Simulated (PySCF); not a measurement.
# Single-point calculation of SiH3 (charge −1)

The run: single-point calculation of SiH3, charge −1. Method and program: QCISD(T)/6-31G, RHF (PySCF 2.14.0).

The geometry comes from this level: GFN1-xTB.

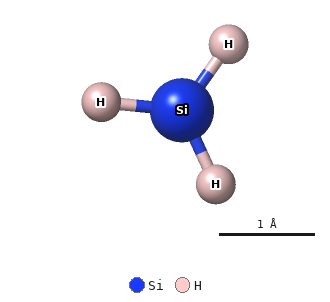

Figure 1. The structure as given in the input (ball-and-stick view, seen on its broad side). Bond lengths as drawn: H–Si 0.86 Å.

## Input (run.py)
```python
# [SiH3]-
from pyscf import gto, scf, cc

molecule = gto.M(
    atom='geometry.xyz',
    verbose=4,
    max_memory=1860,
    basis='6-31g',
    charge=-1,
)

mf = scf.RHF(molecule)
mf.conv_tol = 1e-10
mf.kernel()
if not mf.converged:
    mf = mf.newton().run(mf.mo_coeff, mf.mo_occ)

mycc = cc.QCISD(mf, frozen=5)
mycc.kernel()
e_t = mycc.qcisd_t()
energy = mycc.e_tot + e_t
print(f'total energy: {energy:.8f} hartree')
```

## File geometry.xyz
```
4

Si     0.000000     0.000000     0.000000
H      0.856790    -0.033800     0.028000
H     -0.399700     0.759100     0.003910
H     -0.457090    -0.725300    -0.031910
```

Run on 1 thread of Arm Neoverse V1, 24 GiB of memory available, shared host.

Command:
```bash
OMP_NUM_THREADS=1 python run.py
```

## Output
```
PySCF version 2.14.0

[INPUT] num. atoms = 4
[INPUT] num. electrons = 18
[INPUT] charge = -1
[INPUT] spin (= nelec alpha-beta = 2S) = 0
[INPUT] symmetry False subgroup None
[INPUT] Mole.unit = angstrom
[INPUT] Symbol           X                Y                Z      unit          X                Y                Z       unit  Magmom
[INPUT]  1 Si     0.000000000000   0.000000000000   0.000000000000 AA    0.000000000000   0.000000000000   0.000000000000 Bohr   0.0
[INPUT]  2 H      0.856790000000  -0.033800000000   0.028000000000 AA    1.619098446266  -0.063872743010   0.052912331488 Bohr   0.0
[INPUT]  3 H     -0.399700000000   0.759100000000   0.003910000000 AA   -0.755323531989   1.434491101157   0.007388829147 Bohr   0.0
[INPUT]  4 H     -0.457090000000  -0.725300000000  -0.031910000000 AA   -0.863774914277  -1.370618358147  -0.060301160635 Bohr   0.0

nuclear repulsion = 26.9748346443357
number of shells = 13
number of NR pGTOs = 58
number of NR cGTOs = 19
basis = 6-31g
ecp = {}

******** <class 'pyscf.scf.hf.RHF'> ********
method = RHF
initial guess = minao
damping factor = 0
level_shift factor = 0
DIIS = <class 'pyscf.scf.diis.CDIIS'>
diis_start_cycle = 1
diis_space = 8
diis_damp = 0
SCF conv_tol = 1e-10
SCF conv_tol_grad = None
SCF max_cycles = 50
direct_scf = True
direct_scf_tol = 1e-13
Set gradient conv threshold to 1e-05
Initial guess from minao.
init E= -291.208665007658
  HOMO = -0.13474287221202  LUMO = 0.145934660899045  gap/eV = 7.63762
cycle= 1 E= -289.290343270056  delta_E= 1.92  |g|= 0.179  |ddm|= 1.85
  HOMO = 0.0532457726254538  LUMO = 0.395525906605369  gap/eV = 9.31392
cycle= 2 E= -289.310010558808  delta_E= -0.0197  |g|= 0.0484  |ddm|= 0.543
  HOMO = 0.0283536511835738  LUMO = 0.377428917172137  gap/eV = 9.49882
cycle= 3 E= -289.311377499991  delta_E= -0.00137  |g|= 0.0129  |ddm|= 0.0873
  HOMO = 0.0314386828682098  LUMO = 0.376567991491845  gap/eV = 9.39145
cycle= 4 E= -289.311563885307  delta_E= -0.000186  |g|= 0.00309  |ddm|= 0.0499
  HOMO = 0.0317622376586069  LUMO = 0.375934624760386  gap/eV = 9.36541
cycle= 5 E= -289.311574350764  delta_E= -1.05e-05  |g|= 0.000187  |ddm|= 0.0139
  HOMO = 0.0316856792332016  LUMO = 0.37589114389324  gap/eV = 9.36631
cycle= 6 E= -289.311574375945  delta_E= -2.52e-08  |g|= 3.11e-05  |ddm|= 0.000898
  HOMO = 0.0316885694653355  LUMO = 0.375888841999083  gap/eV = 9.36617
cycle= 7 E= -289.311574376718  delta_E= -7.74e-10  |g|= 7.51e-07  |ddm|= 0.000217
  HOMO = 0.0316875283856191  LUMO = 0.375888768885295  gap/eV = 9.36619
cycle= 8 E= -289.311574376719  delta_E= -1.02e-12  |g|= 5.99e-08  |ddm|= 4.38e-06
  HOMO = 0.0316876236434205  LUMO = 0.375888771293313  gap/eV = 9.36619
Extra cycle  E= -289.311574376719  delta_E= 4.55e-13  |g|= 1.07e-08  |ddm|= 2.46e-07
converged SCF energy = -289.311574376719

******** <class 'pyscf.cc.qcisd.QCISD'> ********
QCISD nocc = 4, nmo = 14
frozen orbitals 5
max_cycle = 50
direct = 0
conv_tol = 1e-07
conv_tol_normt = 1e-05
diis_space = 6
diis_start_cycle = 0
diis_start_energy_diff = 1e+09
Init t2, MP2 energy = -289.368483968141  E_corr(MP2) -0.056909591422336
Init E_corr(QCISD) = -0.056909591422336
cycle = 1  E_corr(QCISD) = -0.0698539424196328  dE = -0.012944351  norm(t1,t2) = 0.0407992
cycle = 2  E_corr(QCISD) = -0.0734687226945039  dE = -0.00361478027  norm(t1,t2) = 0.0163268
cycle = 3  E_corr(QCISD) = -0.0754903099669001  dE = -0.00202158727  norm(t1,t2) = 0.00745706
cycle = 4  E_corr(QCISD) = -0.075338369835325  dE = 0.000151940132  norm(t1,t2) = 0.00115461
cycle = 5  E_corr(QCISD) = -0.0753351641211079  dE = 3.20571422e-06  norm(t1,t2) = 0.00019286
cycle = 6  E_corr(QCISD) = -0.0753357292451511  dE = -5.65124043e-07  norm(t1,t2) = 5.59005e-05
cycle = 7  E_corr(QCISD) = -0.0753341334184535  dE = 1.5958267e-06  norm(t1,t2) = 1.49913e-05
cycle = 8  E_corr(QCISD) = -0.0753341690497262  dE = -3.56312726e-08  norm(t1,t2) = 2.37046e-06
```

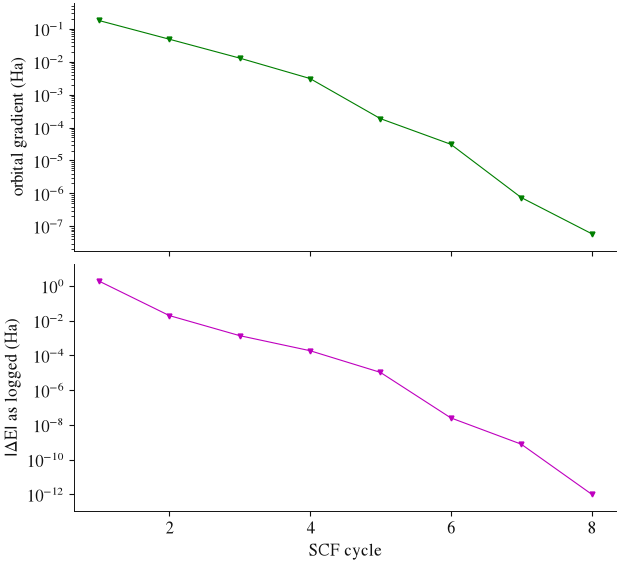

Figure 2. Convergence of the self-consistent field: orbital gradient and size of the energy change against the SCF cycle. The residual falls at every step.

```
QCISD converged
E(QCISD) = -289.3869085457687  E_corr = -0.07533416904972616
QCISD(T) correction = -0.000903617356991164
total energy: -289.38781216 hartree
```

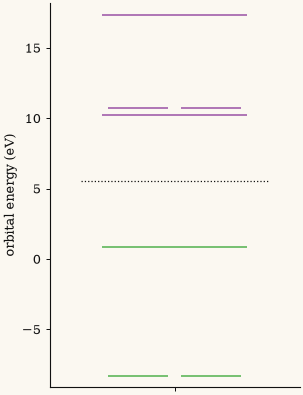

Figure 3. Orbital energies near the frontier (SCF reference); the dotted line parts filled from empty levels, and levels within 0.02 eV of each other stand side by side. Highest filled 0.86 eV, lowest empty 10.23 eV, 9.37 eV apart.

## Key numbers

- outcome: converged
- total energy: −289.387812 hartree
- SCF energy: −289.311574 hartree
- correlation energy: −0.076238 hartree
- (T) correction: −0.000904 hartree
- basis functions: 19
- T1 diagnostic: 0.009
- HOMO of the SCF reference: 0.86 eV
- LUMO of the SCF reference: 10.23 eV
- wall time: 0.86 s
- peak memory: 0.1 GiB

Also noted for this run: dipole of an ion depends on the origin.
